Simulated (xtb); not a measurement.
## Si2PH7O: frequency calculation (part 1 of 2)

Si2PH7O, SMILES OP([SiH3])[SiH3], computed with GFN2-xTB (xtb 6.7.1).

The geometry was optimised with GFN2-xTB.

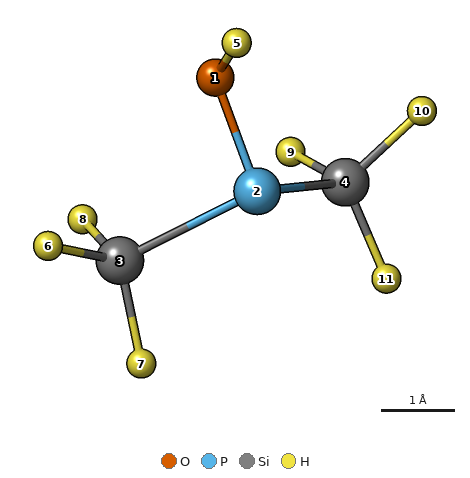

The structure (ball-and-stick view, seen at a tilt; atoms are numbered from 1 in the order of the input).

Results in brief

```tsv
quantity	value
outcome	converged
electrons treated	26
total energy	−13.643699 hartree
dispersion energy	−0.008156 hartree
basis functions	41
HOMO	−9.81 eV
LUMO	−5.87 eV
zero-point energy	0.061498 hartree
dipole moment	0.35 D
wavenumbers, lowest and highest	21i and 3588 cm⁻¹
hardware	1 thread of Intel Xeon @ 2.70GHz, 189 GiB of memory available, shared host
wall time	0.51 s
peak memory	0.072 GiB
```

Notes

Settings chosen away from the usual ones: method = gfn2-xtb; task = frequencies; x = {"hess_step": 0.05}; geo = {"prev": "A"}. These settings are looser than, or depart from, a standard set-up, so the numbers are not reference values for this system.

Input (coord)
```
$coord
     -0.677599096507      3.511640262870     -0.402511664545  o
      1.495604844074      1.224183480794     -0.580656146314  p
      0.881160394652     -0.306437988369      3.315448896611  si
     -0.692886980855     -1.488953008115     -2.989263270239  si
     -0.079198421883      5.055452020383     -1.139164702447  h
      1.646575064170      1.689623025289      5.075010685772  h
      2.522463122934     -2.518494698073      3.552798497864  h
     -1.749111603692     -1.005013044860      3.836578669999  h
     -3.155880422648     -2.216894408582     -1.948194250922  h
     -1.104053591051     -0.229771799493     -5.423287210541  h
      0.912945588068     -3.715352739104     -3.296759505238  h
$end
```

File xcontrol
```
$chrg 0
$spin 0
$hess
   step=0.05
$end
```

Launched with:
```bash
xtb coord -I xcontrol --hess -P 1 > run.log 2> xtb.err
```

The program's output
```
* xtb version 6.7.1
   ID    Z sym.   atoms
    1    8 o      1
    2   15 p      2
    3   14 si     3, 4
    4    1 h      5-11

           -------------------------------------------------
          |                Calculation Setup                |
           -------------------------------------------------

          program call               : xtb coord -I xcontrol --hess -P 1
          coordinate file            : coord
          omp threads                :                     1

           -------------------------------------------------
          |                 G F N 2 - x T B                 |
           -------------------------------------------------

      * Hamiltonian:
        H0-scaling (s, p, d)           1.850000    2.230000    2.230000
        zeta-weighting                 0.500000
      * Dispersion:
        s8                             2.700000
        a1                             0.520000
        a2                             5.000000
        s9                             5.000000
      * Repulsion:
        kExp                           1.500000    1.000000
        rExp                           1.000000
      * Coulomb:
        alpha                          2.000000
        third order                    shell-resolved
        anisotropic                    true
        a3                             3.000000
        a5                             4.000000
        cn-shift                       1.200000
        cn-exp                         4.000000
        max-rad                        5.000000

          ...................................................
          :                      SETUP                      :
          :.................................................:
          :  # basis functions                  41          :
          :  # atomic orbitals                  38          :
          :  # shells                           18          :
          :  # electrons                        26          :
          :  max. iterations                   250          :
          :  Hamiltonian                  GFN2-xTB          :
          :  restarted?                      false          :
          :  GBSA solvation                  false          :
          :  PC potential                    false          :
          :  electronic temp.          300.0000000     K    :
          :  accuracy                    1.0000000          :
          :  -> integral cutoff          0.2500000E+02      :
          :  -> integral neglect         0.1000000E-07      :
          :  -> SCF convergence          0.1000000E-05 Eh   :
          :  -> wf. convergence          0.1000000E-03 e    :
          :  Broyden damping             0.4000000          :
          :  net charge                          0          :
          :  unpaired electrons                  0          :
          ...................................................

 iter      E             dE          RMSdq      gap      omega  full diag
   1    -13.5896887 -0.135897E+02  0.821E+00    4.34       0.0  T
   2    -13.7309331 -0.141244E+00  0.348E+00    3.79       1.0  T
   3    -13.7339434 -0.301030E-02  0.240E+00    3.98       1.0  T
   4    -13.7350359 -0.109250E-02  0.971E-01    3.98       1.0  T
   5    -13.7348431  0.192764E-03  0.521E-01    3.98       1.0  T
   6    -13.7351591 -0.315923E-03  0.192E-01    3.94       1.0  T
   7    -13.7352301 -0.710511E-04  0.409E-02    3.95       1.0  T
   8    -13.7352302 -0.616040E-07  0.212E-02    3.95       1.4  T
   9    -13.7352305 -0.346474E-06  0.800E-03    3.95       3.8  T
  10    -13.7352305 -0.168617E-07  0.370E-03    3.95       8.1  T
  11    -13.7352306 -0.159500E-07  0.473E-04    3.95      63.8  T
  12    -13.7352306 -0.506617E-10  0.174E-04    3.95     173.1  T

   *** convergence criteria satisfied after 12 iterations ***

         #    Occupation            Energy/Eh            Energy/eV
      -------------------------------------------------------------
         1        2.0000           -0.7475990             -20.3432
       ...           ...                  ...                  ...
         7        2.0000           -0.4878593             -13.2753
         8        2.0000           -0.4408895             -11.9972
         9        2.0000           -0.4391713             -11.9505
        10        2.0000           -0.4380753             -11.9206
        11        2.0000           -0.4370368             -11.8924
        12        2.0000           -0.3781083             -10.2888
        13        2.0000           -0.3606387              -9.8135 (HOMO)
        14                         -0.2155861              -5.8664 (LUMO)
        15                         -0.2094261              -5.6988
        16                         -0.1974835              -5.3738
        17                         -0.1873137              -5.0971
        18                         -0.1791015              -4.8736
       ...                                ...                  ...
        38                          1.0230206              27.8378
      -------------------------------------------------------------
                  HL-Gap            0.1450526 Eh            3.9471 eV
             Fermi-level           -0.2881124 Eh           -7.8399 eV

 SCC (total)                   0 d,  0 h,  0 min,  0.008 sec
 SCC setup                      ...        0 min,  0.000 sec (  1.057%)
 Dispersion                     ...        0 min,  0.000 sec (  0.549%)
 classical contributions        ...        0 min,  0.000 sec (  0.200%)
 integral evaluation            ...        0 min,  0.001 sec ( 17.339%)
 iterations                     ...        0 min,  0.004 sec ( 51.111%)
 molecular gradient             ...        0 min,  0.002 sec ( 28.392%)
 printout                       ...        0 min,  0.000 sec (  1.260%)

         :::::::::::::::::::::::::::::::::::::::::::::::::::::
         ::                     SUMMARY                     ::
         :::::::::::::::::::::::::::::::::::::::::::::::::::::
         :: total energy             -13.643699075553 Eh    ::
         :: gradient norm              0.000104073217 Eh/a0 ::
         :: HOMO-LUMO gap              3.947082955137 eV    ::
         ::.................................................::
         :: SCC energy               -13.735218319281 Eh    ::
         :: -> isotropic ES            0.054469169738 Eh    ::
         :: -> anisotropic ES         -0.008255435282 Eh    ::
         :: -> anisotropic XC          0.004440375553 Eh    ::
         :: -> dispersion             -0.008155826339 Eh    ::
         :: repulsion energy           0.091519243728 Eh    ::
         :: add. restraining           0.000000000000 Eh    ::
         :: total charge               0.000000000000 e     ::
         :::::::::::::::::::::::::::::::::::::::::::::::::::::

           -------------------------------------------------
          |                Numerical Hessian                |
           -------------------------------------------------
step length          :   0.05000
SCC accuracy         :   0.30000
Hessian scale factor :   1.00000
frozen atoms in %    :   0.00000    0
RMS gradient         :   0.00010
estimated CPU  time      0.01 min

writing file <hessian>.

 projected vibrational frequencies (cm⁻¹)
eigval :       -0.00    -0.00    -0.00     0.00     0.00     0.00
eigval :      -21.46    80.25    87.94   108.54   182.67   206.48
eigval :      421.04   459.07   463.56   508.53   528.19   539.68
eigval :      728.40   744.19   752.29   757.36   760.79   787.44
eigval :      806.22  1010.35  2222.34  2233.79  2236.81  2242.52
eigval :     2261.36  2276.79  3588.00
           -------------------------------------------------
          |                Property Printout                |
           -------------------------------------------------

    * Orbital Energies and Occupations

         #    Occupation            Energy/Eh            Energy/eV
      -------------------------------------------------------------
         1        2.0000           -0.7475988             -20.3432
         2        2.0000           -0.7127885             -19.3960
         3        2.0000           -0.6951227             -18.9153
         4        2.0000           -0.6171092             -16.7924
         5        2.0000           -0.5603873             -15.2489
         6        2.0000           -0.4922473             -13.3947
         7        2.0000           -0.4878587             -13.2753
         8        2.0000           -0.4408895             -11.9972
         9        2.0000           -0.4391714             -11.9505
        10        2.0000           -0.4380754             -11.9206
        11        2.0000           -0.4370369             -11.8924
        12        2.0000           -0.3781082             -10.2888
        13        2.0000           -0.3606384              -9.8135 (HOMO)
        14                         -0.2155860              -5.8664 (LUMO)
        15                         -0.2094262              -5.6988
        16                         -0.1974836              -5.3738
        17                         -0.1873138              -5.0971
        18                         -0.1791018              -4.8736
        19                         -0.1702776              -4.6335
        20                         -0.1578373              -4.2950
        21                         -0.1197795              -3.2594
        22                         -0.0961213              -2.6156
        23                         -0.0943712              -2.5680
        24                         -0.0386639              -1.0521
       ...                                ...                  ...
        38                          1.0230207              27.8378
      -------------------------------------------------------------
                  HL-Gap            0.1450525 Eh            3.9471 eV
             Fermi-level           -0.2881122 Eh           -7.8399 eV
```
